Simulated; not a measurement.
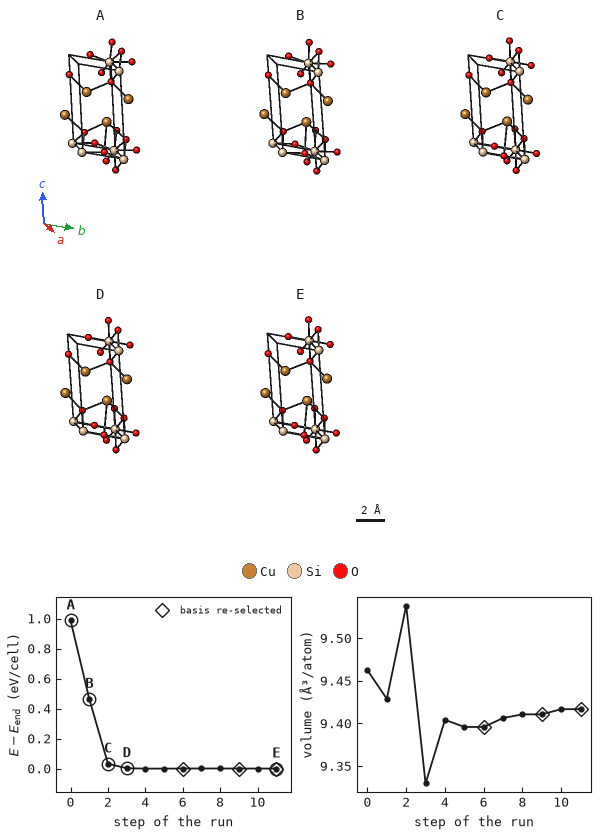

Frames of a relaxation of a crystal of Cu2SiO3 (built on the Li2TiO3-71 type type), marked on the history of the run. Style: ball-and-stick. Shown: the cell of the calculation, reduced to other axes, slightly off an axis. Lengths and directions refer to the drawn axes.

Case: shaken.

Computed with DFT, PBEsol, plane waves, PAW. Set-up: plane-wave cutoff 420 eV; k-point mesh 8 × 8 × 8; occupations fermi dirac; smearing width 0.05 eV; no spin polarisation; cell and atoms relaxed; force threshold 0.01 eV/Å; at most 120 steps.

Describe the path.

The largest move relative to the cell is that of an O atom, 0.24 Å along [2 −1 −2]. Largest moves by element: O 0.24 Å, Cu 0.18 Å, Si 0.17 Å. The volume changes by −0.5 %, with a 2.754 → 2.761 Å (+0.3 %), b 3.303 → 3.308 Å (+0.1 %), c 6.559 → 6.590 Å (+0.5 %), α 103.1° → 104.5°, β 101.8° → 103.7°, γ 90.7° → 90.0°. Near-neighbour distances that change, for instance: Cu–O 2.371 → 2.654 Å, Cu–Cu 2.707 → 2.485 Å, O–Si 1.807 → 1.654 Å, Cu–Cu 2.635 → 2.485 Å. Among the angles between lasting bonds that change: O–Si–O 155.8° → 180.0°, Si–O–Si 155.8° → 180.0°, O–Si–O 69.9° → 90.0°. The space group (tolerance 0.01 Å) goes from P1 (No. 1) to C2/m (No. 12). Over 8 accepted moves (11 points after the start) the energy falls by 0.987 eV per cell of the calculation. The largest force component goes from 4 to 0.00096 eV/Å. The pressure goes from 6.16 to 0.01 GPa. At 3 points the geometry stayed and the basis and grid were re-selected for the new cell (energy shift of 0.8 meV per cell of the calculation at most each time). Energy changes below include the shifts from bases selected anew. From step 0 to 1: an O atom moves most (0.10 Å), volume −0.4 %, energy −0.523 eV per cell of the calculation. From step 1 to 2: an O atom moves most (0.20 Å), volume +1.2 %, energy −0.432 eV per cell of the calculation. From step 2 to 3: an O atom moves most (0.02 Å), volume −2.2 %, energy −30.6 meV per cell of the calculation. From step 3 to 11: a Cu atom moves most (0.04 Å), volume +0.9 %, energy −1.9 meV per cell of the calculation.

Cost: the PBEsol relaxation behind this (6 atoms in its input) took 4.1 min of wall time on 2 threads of Arm Neoverse V2, with a peak memory of 0.64 GiB. Command: `dft run input.yaml --threads 2 --pin off --max-ram 2211MiB --backend cpu --events-out ev --progress --plain --runs-dir out`. The host was shared with other jobs. The program was a development build.
